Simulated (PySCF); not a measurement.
Excited-state calculation, with input and output: Si$_{3}$NH$_{7}$O$_{3}$

The run: excited-state calculation of Si$_{3}$NH$_{7}$O$_{3}$, SMILES N[SiH]1O[SiH2]O[SiH2]O1. Method and program: TDA OPBE/def2-SVPD, vertical, gas phase, core orbitals frozen in the response (PySCF 2.14.0).

The geometry comes from this level: GFN2-xTB. It belongs to a series of runs on one base structure; here: OPBE/def2-SVPD; 12 states, TDA; grid level 4; aux def2-universal-jkfit.

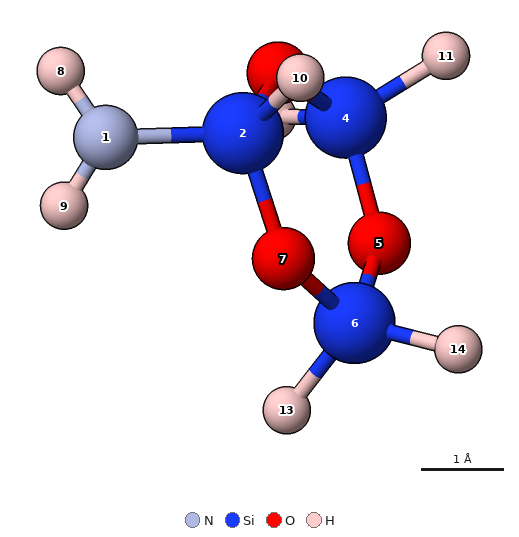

Fig. 1: The structure as given in the input (ball-and-stick view, seen at a tilt; atoms are numbered from 1 in the order of the input).

**The input**
```
{"job": {"kind": "uv", "xc": "OPBE", "basis": "def2-SVPD", "nstates": 12, "ntriplets": 2, "tda": true, "scf": {"aux": "def2-universal-jkfit"}, "grid": 4}, "charge": 0, "multiplicity": 1}
N      2.479707    -0.452843     0.516749
Si     1.160346    -0.005802    -0.475154
O      0.394920     1.342624     0.037547
Si    -1.143844     1.578389     0.493454
O     -1.957043     0.175586     0.379034
Si    -1.459776    -1.303853    -0.074584
O      0.119228    -1.256291    -0.435559
H      3.134158     0.243085     0.825568
H      2.380325    -1.192832     1.190669
H      1.534636     0.239965    -1.854720
H     -1.741290     2.491617    -0.467315
H     -1.121525     1.942578     1.902593
H     -1.602580    -2.165625     1.089267
H     -2.177939    -1.637070    -1.294081
```

The first line tells a small driver script what to run in PySCF; the rest is the geometry in Å.

Launch command:
```bash
OMP_NUM_THREADS=1 python <driver script> task.json out
```

**Output**
```
final grid: 309368 points
cycle   1  E = -1152.3066244351  dE =  1.158e+00  |g| = 1.294e+00  |ddm| = 8.873e+00
cycle   2  E = -1151.2800449483  dE =  1.027e+00  |g| = 2.544e+00  |ddm| = 5.380e+00
cycle   3  E = -1152.6222348214  dE = -1.342e+00  |g| = 1.598e-01  |ddm| = 3.819e+00
cycle   4  E = -1152.6252833502  dE = -3.049e-03  |g| = 1.287e-01  |ddm| = 8.392e-01
cycle   5  E = -1152.6289001429  dE = -3.617e-03  |g| = 2.362e-02  |ddm| = 2.409e-01
cycle   6  E = -1152.6290533590  dE = -1.532e-04  |g| = 5.401e-03  |ddm| = 8.721e-02
cycle   7  E = -1152.6290587491  dE = -5.390e-06  |g| = 2.368e-03  |ddm| = 1.698e-02
cycle   8  E = -1152.6290597668  dE = -1.018e-06  |g| = 7.406e-04  |ddm| = 5.499e-03
cycle   9  E = -1152.6290598768  dE = -1.100e-07  |g| = 8.723e-05  |ddm| = 1.534e-03
cycle  10  E = -1152.6290598789  dE = -2.159e-09  |g| = 2.733e-05  |ddm| = 3.782e-04
cycle  11  E = -1152.6290598791  dE = -1.560e-10  |g| = 1.436e-05  |ddm| = 1.227e-04
converged SCF energy = -1152.6290598791

Static polarisability (au): isotropic 83.405, principal 77.322 83.877 89.014

Singlet excitations
state   eV       nm        f      main configurations
  1   6.0326    205.5   0.00662   H->L 0.93
  2   6.2107    199.6   0.03055   H->L+1 0.89
  3   6.4352    192.7   0.01866   H->L+2 0.94
  4   6.6962    185.2   0.01276   H-1->L 0.98
  5   6.7547    183.6   0.00480   H->L+3 0.93
  6   6.8739    180.4   0.00227   H-1->L+1 0.97
  7   6.9089    179.5   0.00551   H->L+4 0.98
  8   6.9504    178.4   0.00113   H->L+5 1.00
  9   7.1146    174.3   0.01158   H-1->L+2 0.99
 10   7.1857    172.5   0.00131   H->L+6 0.99
 11   7.3067    169.7   0.00193   H-2->L 0.93
 12   7.3481    168.7   0.02868   H-1->L+3 0.92

Triplet excitations (Tamm-Dancoff, eV): 5.9331 6.0950
```

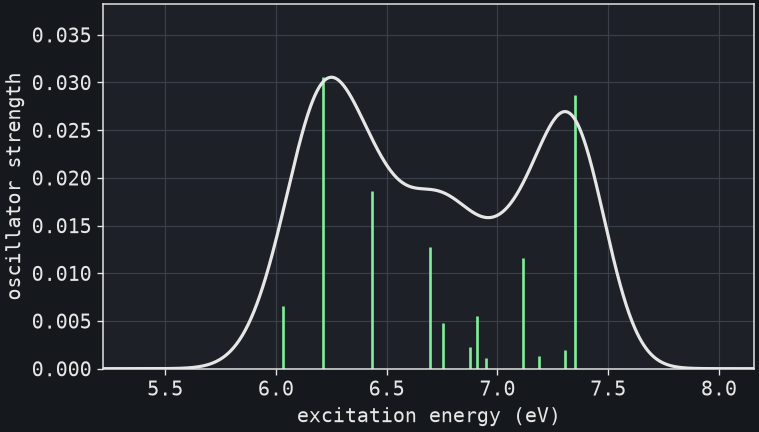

Fig. 2: Computed excitations as sticks (degenerate states added up, dark ones marked on the axis), with a Gaussian envelope of 0.35 eV full width at half maximum, scaled to the tallest. Of the 12 states the lowest lies at 6.03 eV (f = 0.007); the strongest line is at 6.21 eV, or 200 nm (f = 0.031).

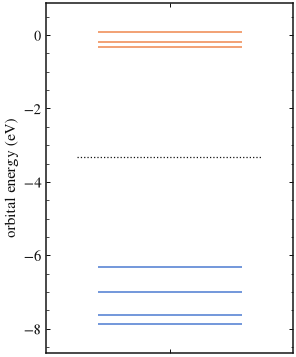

Fig. 3: Orbital energies near the frontier; the dotted line parts filled from empty levels, and levels within 0.02 eV of each other stand side by side. Highest filled −6.33 eV, lowest empty −0.33 eV, 6.00 eV apart.

**Key numbers**

| quantity | value |
| --- | --- |
| outcome | converged |
| total energy | −1152.629060 hartree |
| HOMO | −6.33 eV |
| LUMO | −0.33 eV |
| dipole moment | 1.25 D |
| mean polarisability | 83.40 a.u. |
| lowest singlet excitation | 6.03 eV |
| hardware | 1 CPU thread, shared host |
| wall time | 91 s |
| peak memory | 0.72 GiB |

Settings chosen away from the usual ones: OPBE/def2-SVPD; 12 states, TDA; grid level 4; aux def2-universal-jkfit.

Hardware used: one thread of Arm Neoverse N1. The machine was shared with other jobs.
